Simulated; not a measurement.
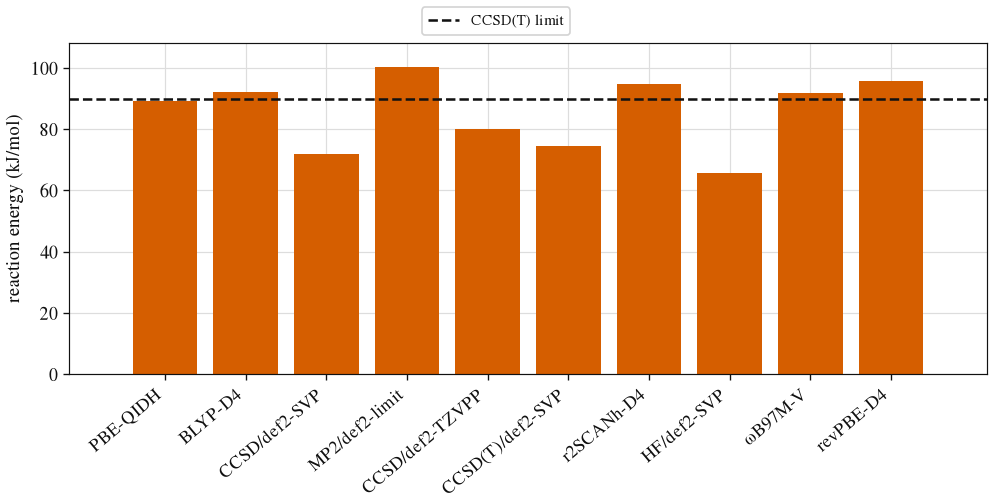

Electronic reaction energy of GeSiH₄OCl₂ (Cl[SiH](Cl)[O][GeH3]) + H₂ ([H][H]) → GeSiH₅OCl (Cl[SiH2][O][GeH3]) + HCl (Cl) (SMILES in brackets) at several levels (functionals in def2-TZVPP unless a basis is named), isolated molecules at PBE0-D4 triple-zeta geometries, minima by their frequencies, no zero-point or thermal terms. The line is frozen-core CCSD(T) at the basis limit (MP2 extrapolated from triple and quadruple zeta, plus CCSD(T) less MP2 in a smaller set). PBE-QIDH holds a correlation term that converges slowly with the basis, so part of the distance to the limit is basis error. No dispersion term is added to PBE-QIDH. The distance of CCSD/def2-SVP, CCSD/def2-TZVPP, CCSD(T)/def2-SVP and HF/def2-SVP to the limit includes basis error. The limit lies 5.7 kJ/mol from CCSD(T)/def2-TZVPP, so the line itself is uncertain by a part of that.

Question: What range do the values span, the line included?

Answer: From 65.6 kJ/mol (HF/def2-SVP) to 100.2 kJ/mol (MP2/def2-limit).

Question: What do zero-point energy and temperature add?

Answer: Zero-point change 8.1 kJ/mol; at 298.15 K and 1 bar the CCSD(T) limit plus thermal terms gives an enthalpy of reaction of 95.1 and a free energy of 88.5 kJ/mol (harmonic PBE0-D4 modes, ideal gas).

Note: no scalar relativity up to krypton; outer-core shells are correlated without core-valence functions, which makes the correlated values less sure; one conformer of each flexible molecule.
